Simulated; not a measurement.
# Layer-resolved density of states of Si/Al(100)

The density of states of Si/Al(100), projected onto the atoms of each layer (PBE, 6 × 6 k-points in the plane). Symbols along the top name the layers, the dashed line is the Fermi level. The brightest or darkest 1 % of values share one colour.

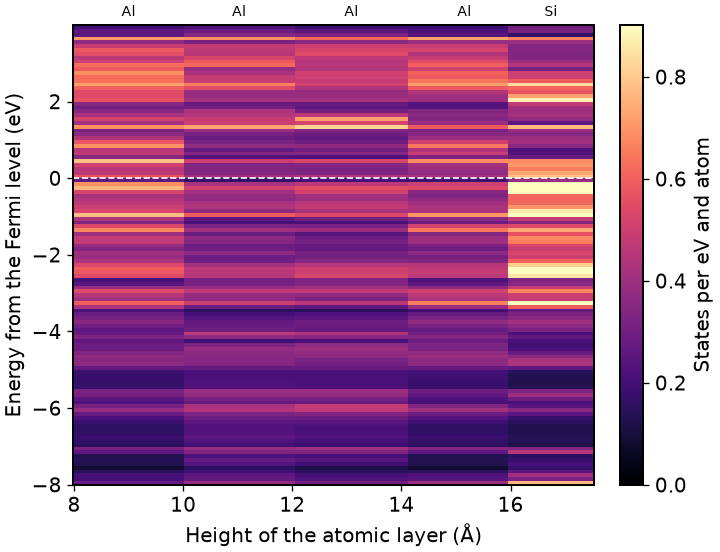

Within 1 eV of the Fermi level the Si layer at 16.7 Å (one atom a cell, where full layers have four) has the most states, 0.75 per eV and atom, and the Al layer at 11.0 Å the fewest, 0.38. There is one Si atom to 32.8 Å² of surface. Si sits on the upper face alone, in hollows; whether it would rather sit elsewhere isn't told here. The lower face is bare.

Values given without a source come from calculations.

Measured cost: 2.4 min on 2 threads of Arm Neoverse N1, shared host (relaxation of atoms and DOS, PBE, Al16Si, 17 atoms, k-mesh 6×6×1, cutoff 420 eV).
